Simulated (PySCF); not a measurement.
# What a change does: excited-state calculation on SiF4

System: SiF4.
Method of run A: TDDFT PBE0/6-31G*, vertical, gas phase, core orbitals frozen in the response (PySCF 2.14.0).

The geometry comes from this level: PBE0-D3(BJ)/def2-SVP. Text and figures count atoms from 1; the logs count them from 0 in places.

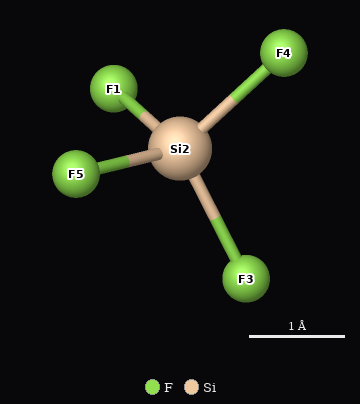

**Figure 1.** The structure as given in the input (ball-and-stick view, seen at a tilt; atoms are numbered from 1 in the order of the input).

## Input file, run A
```
{"job": {"kind": "uv", "xc": "PBE0", "basis": "6-31G*"}, "charge": 0, "multiplicity": 1}
F     -1.292355     0.078328    -0.909073
Si     0.002077     0.027383     0.005938
F      1.249322    -0.430203    -0.860640
F      0.279121     1.467820     0.609970
F     -0.229731    -1.009551     1.183407
```

The first line tells a small driver script what to run in PySCF; the rest is the geometry in Å.

Command:
```bash
OMP_NUM_THREADS=1 python <driver script> task.json out
```

Hardware: 1 CPU thread, shared host.

## Output (run A)
```
coarse grid: 5968 points
cycle   1  E = -688.4283102927  dE =  5.454e-01  |g| = 9.686e-01  |ddm| = 2.236e+00
cycle   2  E = -688.3039183994  dE =  1.244e-01  |g| = 1.330e+00  |ddm| = 1.387e+00
cycle   3  E = -688.5825455594  dE = -2.786e-01  |g| = 1.376e-02  |ddm| = 7.923e-01
cycle   4  E = -688.5825737585  dE = -2.820e-05  |g| = 3.355e-03  |ddm| = 9.573e-03
cycle   5  E = -688.5825758732  dE = -2.115e-06  |g| = 3.832e-04  |ddm| = 3.034e-03
final grid: 58344 points
cycle   6  E = -688.5896279407  dE = -1.104e-05  |g| = 2.090e-03  |ddm| = 7.583e-03
cycle   7  E = -688.5896275059  dE =  4.348e-07  |g| = 2.739e-03  |ddm| = 2.668e-03
cycle   8  E = -688.5896286576  dE = -1.152e-06  |g| = 6.634e-05  |ddm| = 1.496e-03
cycle   9  E = -688.5896286578  dE = -1.617e-10  |g| = 6.177e-05  |ddm| = 6.864e-05
cycle  10  E = -688.5896286584  dE = -5.691e-10  |g| = 1.338e-05  |ddm| = 3.893e-05
converged SCF energy = -688.5896286584

Static polarisability (au): isotropic 16.841, principal 16.813 16.849 16.860

Singlet excitations
state   eV       nm        f      main configurations
  1  10.8979    113.8   0.00000   H->L 0.91
  2  10.9001    113.7   0.00000   H-1->L 0.89
  3  10.9007    113.7   0.00000   H-2->L 0.94
  4  11.9832    103.5   0.00001   H-6->L 0.95
  5  11.9888    103.4   0.00002   H-7->L 0.94
  6  12.1351    102.2   0.17474   H-3->L 0.96
  7  12.1378    102.1   0.17498   H-4->L 0.96
  8  12.1405    102.1   0.17528   H-5->L 0.96
  9  13.2432     93.6   0.00000   H-2->L+3 0.23, H-1->L+2 0.21, H->L+1 0.20
 10  13.3576     92.8   0.00007   H-1->L+1 0.48, H->L+2 0.39

Triplet excitations (Tamm-Dancoff, eV): 10.4929 10.4951 10.4958 11.3236
```

The input of run B differs as follows (lines with − go, lines with + come):
```diff
-"basis": "6-31G*"
+"basis": "def2-SVP"
```

How does run B compare with run A?

The total energy of run B is 242.7 kcal/mol higher, which measures the change of settings and not a stability. The HOMO goes from −12.32 to −12.54 eV. The LUMO goes from 0.50 to 0.43 eV. The lowest excitation goes from 10.90 to 11.07 eV. The strongest computed line goes from 12.14 to 12.29 eV (the strongest in each run, whichever transition that is). The number of SCF iterations is the same.

## Output (run B)
```
coarse grid: 5968 points
cycle   1  E = -687.9662730762  dE =  5.170e-01  |g| = 9.534e-01  |ddm| = 2.479e+00
cycle   2  E = -687.8453227677  dE =  1.210e-01  |g| = 1.308e+00  |ddm| = 1.531e+00
cycle   3  E = -688.1196523604  dE = -2.743e-01  |g| = 2.060e-02  |ddm| = 8.701e-01
cycle   4  E = -688.1197080230  dE = -5.566e-05  |g| = 4.267e-03  |ddm| = 1.654e-02
cycle   5  E = -688.1197110351  dE = -3.012e-06  |g| = 3.441e-04  |ddm| = 4.389e-03
final grid: 58344 points
cycle   6  E = -688.2029323377  dE = -1.133e-05  |g| = 1.131e-03  |ddm| = 5.819e-03
cycle   7  E = -688.2029322441  dE =  9.360e-08  |g| = 1.404e-03  |ddm| = 1.571e-03
cycle   8  E = -688.2029325531  dE = -3.090e-07  |g| = 7.547e-05  |ddm| = 8.584e-04
cycle   9  E = -688.2029325537  dE = -5.971e-10  |g| = 4.190e-05  |ddm| = 6.139e-05
cycle  10  E = -688.2029325539  dE = -2.501e-10  |g| = 1.326e-05  |ddm| = 3.017e-05
converged SCF energy = -688.2029325539

Static polarisability (au): isotropic 15.819, principal 15.790 15.829 15.839

Singlet excitations
state   eV       nm        f      main configurations
  1  11.0716    112.0   0.00000   H->L 0.90
  2  11.0736    112.0   0.00000   H-1->L 0.86
  3  11.0742    112.0   0.00000   H-2->L 0.91
  4  12.1914    101.7   0.00002   H-6->L 0.95
  5  12.1969    101.7   0.00007   H-7->L 0.95
  6  12.2809    101.0   0.16675   H-3->L 0.96
  7  12.2839    100.9   0.16704   H-4->L 0.96
  8  12.2866    100.9   0.16734   H-5->L 0.96
  9  13.5135     91.7   0.00000   H-2->L+3 0.23, H-1->L+2 0.22, H->L+1 0.20
 10  13.6420     90.9   0.00032   H-1->L+1 0.50, H->L+2 0.36

Triplet excitations (Tamm-Dancoff, eV): 10.6628 10.6648 10.6655 11.4702
```

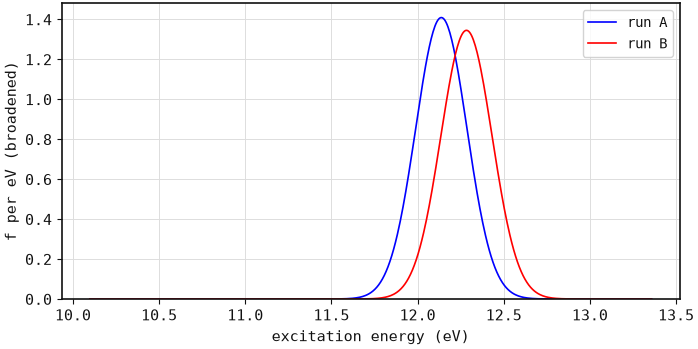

**Figure 2.** Absorption of the two runs from their computed states, each broadened by a Gaussian of 0.35 eV full width; the range ends where the shorter list of states ends.

## The two runs side by side

| quantity | run A | run B |
| --- | --- | --- |
| outcome | converged | converged |
| total energy (hartree) | −688.589629 | −688.202933 |
| HOMO (eV) | −12.32 | −12.54 |
| LUMO (eV) | 0.50 | 0.43 |
| dipole moment (D) | 0.01 | 0.01 |
| lowest excitation (eV) | 10.90 | 11.07 |
| SCF iterations | 10 | 10 |
| strongest computed line (eV) | 12.14 | 12.29 |
| basis functions | 74 | 74 |
| wall time (shared host) | 3.6 s | 3.5 s |

Hardware for the timed runs behind this: one thread of Arm Neoverse V2. The machines were shared with other jobs.
